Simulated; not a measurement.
# AlAs wire along [111], 38 atoms a period, H-terminated: bands along the axis, part 2 of 2

What gap, if any, does the AlAs wire along [111], 38 atoms a period, H-terminated have, and how many channels would it open?

DFT PBE, plane waves, PAW; relaxation of a wire's period; PAW set soft_1 (the session's first sound run).

So far: Starting point; Relaxation of atoms and period.

## (2) Relaxation of atoms and period (continued)

Step by step:

```csv
step,energy less that of the first step (eV),largest force component (eV/Å),pressure (GPa),volume (Å³)
1,0.0000,0.7236,0.04,3310.89
2,-1.5879,0.4056,-0.08,3324.36
3,-1.6967,0.0809,-0.01,3320.92
4,-1.7049,0.0184,0.00,3321.02
5*,-1.7062,0.0184,0.00,3321.02
```

Relaxation steps marked * repeat the geometry before them on a plane-wave basis chosen anew for their cell, so energy and pressure can jump there.

Forces are held to the 2 operations that the run works with; a distortion that breaks them can't arise in this run.

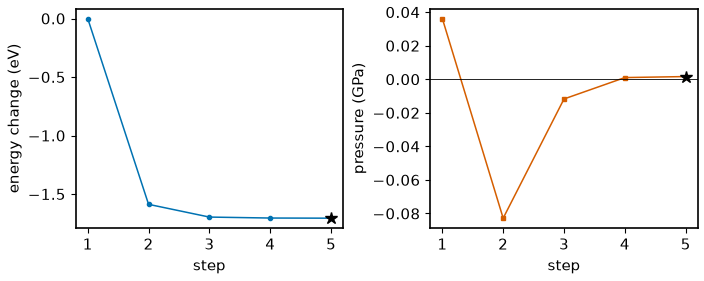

Energy and pressure along the relaxation. Stars mark steps on a basis chosen anew.

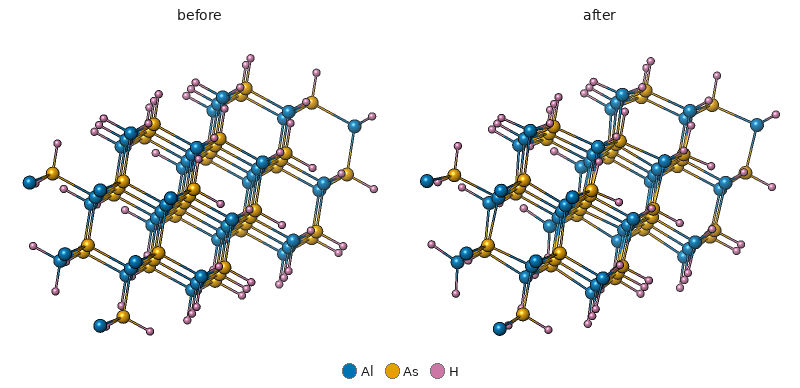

Before and after, at one scale.

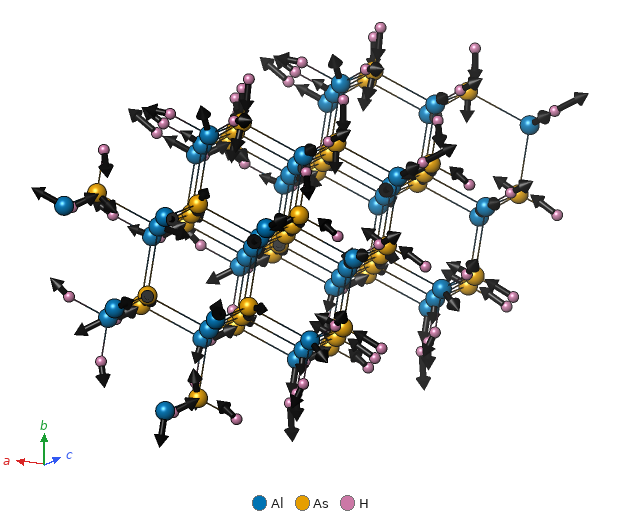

Displacements in the relaxation, exaggerated, measured against the changing cell; the longest in the cell stands for 0.19 Å. 1×1×2 cells are drawn. Some periodic images of atoms are drawn too.

```csv
cell as run,before,after,change
c (Å),9.925,9.955,+0.3 %
```

The atoms that moved most (Å, along periodic axes as changes of fractional coordinates times the final cell, across vacuum about the mean position):

| atom | dx | dy | dz | length |
| --- | --- | --- | --- | --- |
| H57 | -0.167 | 0.096 | 0.027 | 0.195 |
| H59 | 0.167 | 0.096 | 0.027 | 0.195 |
| H58 | 0.000 | -0.193 | 0.026 | 0.195 |
| H65 | -0.140 | 0.084 | -0.002 | 0.163 |
| H60 | 0.140 | 0.084 | -0.002 | 0.163 |
| H64 | -0.142 | 0.079 | -0.003 | 0.163 |
| H61 | 0.142 | 0.079 | -0.003 | 0.163 |
| H63 | 0.003 | -0.163 | -0.003 | 0.163 |

This step gave:

```yaml
cell_length_along_the_wire: 9.955 Å
```

The cell's length comes to 9.955 Å with spin left out.

## (3) The perfect wire

This step: DFT PBE, plane waves, PAW; bands of a perfect wire; PAW set soft_1.

At the relaxed period the bands are computed along the axis; those that cross an energy going forward count the channels that a perfect wire would open there.

input.yaml reads:

```yaml
crystal:
  lattice:
    - [17.467, 0.0, 0.0]
    - [0.0, 19.099, 0.0]
    - [0.0, 0.0, 9.955021628]
  atoms:
    - { symbol: Al, position: [0.260681655, 0.626866981, 0.994909959] }
    - { symbol: Al, position: [0.385761896, 0.440174922, 0.010011586] }
    - { symbol: Al, position: [0.5, 0.621146776, 0.010002047] }
    - { symbol: As, position: [0.274624774, 0.619488108, 0.245740817] }
    - { symbol: As, position: [0.381784755, 0.438063923, 0.257255245] }
    - { symbol: As, position: [0.5, 0.262471117, 0.245721796] }
    - { symbol: As, position: [0.5, 0.625335761, 0.257251201] }
    - { symbol: As, position: [0.618215245, 0.438063923, 0.257255245] }
    - { symbol: As, position: [0.725375226, 0.619488108, 0.245740817] }
    - { symbol: H, position: [0.190391092, 0.421297841, 0.276707205] }
    - { symbol: H, position: [0.270230397, 0.294827228, 0.276750089] }
    - { symbol: H, position: [0.420148413, 0.785281238, 0.276747027] }
    - { symbol: H, position: [0.579851587, 0.785281238, 0.276747027] }
    - { symbol: H, position: [0.729769603, 0.294827228, 0.276750089] }
    - { symbol: H, position: [0.809608908, 0.421297841, 0.276707205] }
    - { symbol: H, position: [0.20242868, 0.588217897, 0.305264703] }
    - { symbol: H, position: [0.268136467, 0.692304802, 0.30525854] }
    - { symbol: H, position: [0.434291764, 0.22090945, 0.305209954] }
    - { symbol: H, position: [0.565708236, 0.22090945, 0.305209954] }
    - { symbol: H, position: [0.731863533, 0.692304802, 0.30525854] }
    - { symbol: H, position: [0.79757132, 0.588217897, 0.305264703] }
    - { symbol: Al, position: [0.261011545, 0.37428172, 0.325834328] }
    - { symbol: Al, position: [0.389428916, 0.558880701, 0.3437693] }
    - { symbol: Al, position: [0.5, 0.38371749, 0.343754904] }
    - { symbol: Al, position: [0.5, 0.752890428, 0.32587792] }
    - { symbol: Al, position: [0.610571084, 0.558880701, 0.3437693] }
    - { symbol: Al, position: [0.738988455, 0.37428172, 0.325834328] }
    - { symbol: As, position: [0.273698821, 0.380985857, 0.577424154] }
    - { symbol: As, position: [0.383697972, 0.561901716, 0.590944679] }
    - { symbol: As, position: [0.5, 0.377654472, 0.5909348] }
    - { symbol: As, position: [0.5, 0.739495389, 0.577451846] }
    - { symbol: As, position: [0.616302028, 0.561901716, 0.590944679] }
    - { symbol: As, position: [0.726301179, 0.380985857, 0.577424154] }
    - { symbol: H, position: [0.188232602, 0.542594604, 0.614142926] }
    - { symbol: H, position: [0.304197992, 0.726310769, 0.614125676] }
    - { symbol: H, position: [0.384030209, 0.23247382, 0.614207289] }
    - { symbol: H, position: [0.615969791, 0.23247382, 0.614207289] }
    - { symbol: H, position: [0.695802008, 0.726310769, 0.614125676] }
    - { symbol: H, position: [0.811767398, 0.542594604, 0.614142926] }
    - { symbol: H, position: [0.203205112, 0.343751802, 0.632228385] }
    - { symbol: H, position: [0.5, 0.813939478, 0.632256683] }
    - { symbol: H, position: [0.796794888, 0.343751802, 0.632228385] }
    - { symbol: Al, position: [0.263324938, 0.502397528, 0.662515929] }
    - { symbol: Al, position: [0.383466501, 0.31206998, 0.662517015] }
    - { symbol: Al, position: [0.379856602, 0.687011052, 0.662517838] }
    - { symbol: Al, position: [0.5, 0.500491222, 0.670121314] }
    - { symbol: Al, position: [0.620143398, 0.687011052, 0.662517838] }
    - { symbol: Al, position: [0.616533499, 0.31206998, 0.662517015] }
    - { symbol: Al, position: [0.736675062, 0.502397528, 0.662515929] }
    - { symbol: As, position: [0.274041232, 0.503993466, 0.914330607] }
    - { symbol: As, position: [0.390329082, 0.319764768, 0.91432853] }
    - { symbol: As, position: [0.3836997, 0.677716399, 0.914327773] }
    - { symbol: As, position: [0.5, 0.500491144, 0.920217349] }
    - { symbol: As, position: [0.6163003, 0.677716399, 0.914327773] }
    - { symbol: As, position: [0.609670918, 0.319764768, 0.91432853] }
    - { symbol: As, position: [0.725958768, 0.503993466, 0.914330607] }
    - { symbol: H, position: [0.185059994, 0.666751137, 0.949953893] }
    - { symbol: H, position: [0.5, 0.167924129, 0.949887376] }
    - { symbol: H, position: [0.814940006, 0.666751137, 0.949953893] }
    - { symbol: H, position: [0.203586974, 0.466620343, 0.9684833] }
    - { symbol: H, position: [0.319719187, 0.28263507, 0.968473039] }
    - { symbol: H, position: [0.383858724, 0.752205646, 0.968461514] }
    - { symbol: H, position: [0.616141276, 0.752205646, 0.968461514] }
    - { symbol: H, position: [0.680280813, 0.28263507, 0.968473039] }
    - { symbol: H, position: [0.796413026, 0.466620343, 0.9684833] }
    - { symbol: Al, position: [0.5, 0.247767462, 0.994897573] }
    - { symbol: Al, position: [0.614238104, 0.440174922, 0.010011586] }
    - { symbol: Al, position: [0.739318345, 0.626866981, 0.994909959] }
kpoints:
  mp_grid: { grid: [1, 1, 9] }
  band_path: { path: ["Γ", Z], npoints: 90 }
scf:
  occupations: { method: fermi_dirac, width: 0.05 }
hamiltonian:
  xc: pbe
  pseudopotentials: { kind: paw, paw: { folder: soft_1 } }
output:
  dos: { e_range: [-5, 4] }
  write_potential: true
  write_density: true
  volumetric_format: npy
```

Run with:

```bash
> dft run input.yaml --threads 4 --pin off --max-ram 16384MiB --backend cpu --events-out ev --progress --plain --runs-dir out
```

Numbers of over 12 decimals in the logs are rounded to 6 here.

Log:

```text
[...]
Crystal: 68 atoms, lattice volume = 3321.017 Å³
Basis set: ecut = 420 eV, 64841 PW (Γ)
Bands: 254, of which v1, the nominal top of the filled ones, is band 186 counted from 1 (185 counted from 0)
Symmetry: 2 space group operations
[...]
k-points: 5 of 9 (time reversal used)
[...]
SCF iter   1: F=—  HF=-102975.320844 eV  |F-HF|=—  |Δ(HF+E_count)|=         —  Δρ=3.39e-2  dr2=4.03e1  ethr=3.10e-3  ⟨swp⟩=7.0  Hψ=5711  notcnv=0  defer=17
[...]
SCF iter  11: F=-102962.776584 eV  HF=-102962.776584 eV  |F-HF|=3.27e-9  |Δ(HF+E_count)|=   9.06e-8  Δρ=4.26e-7  dr2=1.70e-8  ethr=2.69e-11  ⟨swp⟩=17.6  Hψ=6535  notcnv=0
SCF 1 converged in 11 iterations: F = -102962.776584 eV  dr2 = 1.70e-8
[...]
NSCF: frozen V_eff on 91 k-points
WARN: pass on a band path, mesh or list of k-points: the 91 k-points are solved 3 at a time at the most, because the 14.40 GiB of host memory that the pass is priced against does not hold them all with the solver's workspace as planned. The pass can take longer, above all where fewer k-points are solved at a time than the run has threads. As a rule a larger memory budget leaves room for more at once. The budget is what a run with no `--max-ram-frac` typed is planned for, 0.8 of the host's memory or its container's limit. More memory there lifts it, and so does a share over 0.88 that is typed (of such a share the budget is ten elevenths): [rest of the remark cut]
WARN: The output density's exchange-correlation potential varies sharply where the density is thin. Do not read a vacuum level from v_tot or v_xc, or from such a field of the output density. On a cell that repeats whose density bears no net charge and no dipole along the vacuum's axis use v_es (v_loc + v_h of the components); under efield.dipole_correction with no amplitude use v_es + v_field, which holds any externa [...]
SCF converged after 11 iterations
Free energy (F): -102962.776584 eV
[...]
Internal energy: -102962.776584 eV  (E = F + TS)
E sigma→0 (E₀):  -102962.776584 eV
Fermi energy:    -1.301251 eV
[...]
--- Band table (eV; the first three rows and the last of 5) ---
  k-point 0: bands = [... 182 lower, -3.0336, -2.9227, -2.9220, -2.6177, 0.0245, 0.3565, 0.3586, 0.7204, ... 64 higher]
  k-point 1: bands = [... 182 lower, -3.0400, -2.9234, -2.9231, -2.6820, 0.0687, 0.3660, 0.3684, 0.6932, ... 64 higher]
  k-point 2: bands = [... 182 lower, -3.0649, -2.9355, -2.9352, -2.8624, 0.1834, 0.4082, 0.4112, 0.6548, ... 64 higher]
  k-point 4: bands = [... 182 lower, -3.0856, -3.0845, -2.9924, -2.9916, 0.4247, 0.5538, 0.5574, 0.5691, ... 64 higher]
```

Wall time 64 min (4 threads of Arm Neoverse V1, shared host); peak memory 12 GiB.

The column dr2 measures how far the density is from self-consistency, as an energy; F and HF (Harris–Foulkes) agree once it is small.

Numbers from this step:

| Item | Value |
| --- | --- |
| band gap | 2.642 eV |

The electronic bands at the labelled points (eV, zero at the Fermi level; v1 is the highest filled band, c1 the lowest empty one):

```csv
point,v4,v3,v2,v1,c1,c2,c3,c4
Γ,-1.73,-1.62,-1.62,-1.32,1.33,1.66,1.66,2.02
Z,-1.78,-1.78,-1.70,-1.70,1.74,1.86,1.86,1.86
```

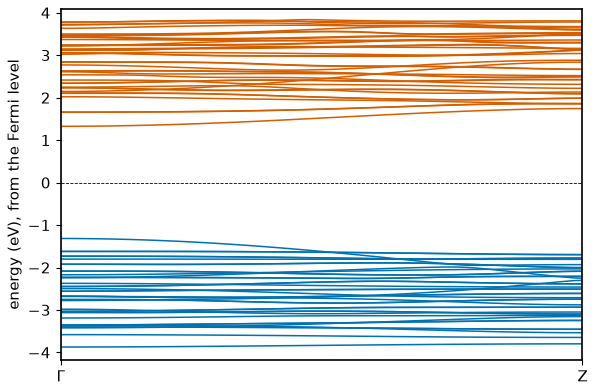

Electronic bands along the path; lines of filled and empty bands in two colours.

The gap is 2.64 eV, with spin left out.

On this path the gap is direct, 2.64 eV, with the valence top at Γ and the conduction bottom at Γ.

## (4) Results

```yaml
cell_length_pbe: 9.955 Å
gap_pbe: 2.64 eV
```

**Reading.** Under PBE the cell's length is 9.96 Å, and a gap of 2.64 eV makes it a semiconductor. Plain hydrogen on a compound's surface is a simple closure: it may leave surface states, and facets that end in unlike atoms put a field across the wire, both of which shrink the gap.

[Logs are printed without paths, hosts, clocks, repeated set-up lines and the standing remarks that a program may print on its own settings, such as how far it seeks lower states.]

[Hosts, paths, dates, database ids (printed as entryN), source tags and the programs' standing remarks are cut or masked in the printed files.]
